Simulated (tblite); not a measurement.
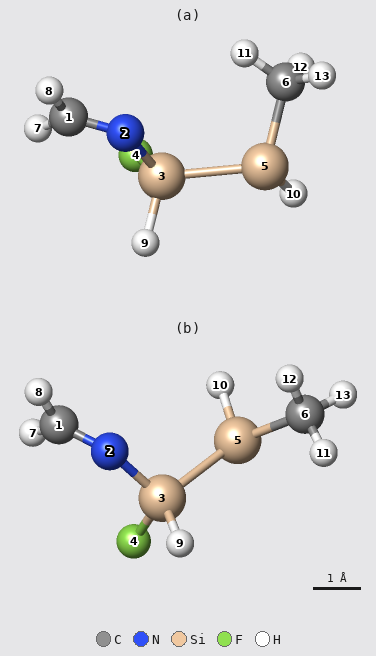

The structure of C2H7FNSi2 (multiplicity 2) before (top) and after (bottom) a relaxation, at one scale.

Style: ball-and-stick. Shown at a tilt.

All numbers below come from tblite 0.8.0, GFN2-xTB geometry optimisation, gas phase. 

**What changed between the two?**

The atom that moves furthest after the best rigid fit is H10 (3.08 Å). By element the largest moves are H 3.08 Å, F 1.69 Å, Si 1.38 Å, C 0.60 Å, N 0.41 Å. Some distances before and after: N2–Si3 1.777 → 1.699 Å, Si3–F4 1.696 → 1.631 Å, Si3–Si5 2.222 → 2.286 Å, Si5–C6 1.862 → 1.904 Å. Bond angles that change, for instance: C1–N2–Si3 122.5° → 136.7°, Si5–Si3–H9 108.4° → 119.8°, F4–Si3–Si5 111.9° → 103.5°. Among other motions, groups turn about Si3–Si5 by about 130°, N2–Si3 by about 65°, Si5–C6 by about 40°. After 208 geometry steps the energy has fallen by 59.4 kJ/mol. Cost: 1.4 s on 1 thread of Arm Neoverse V1, with other jobs on the host.
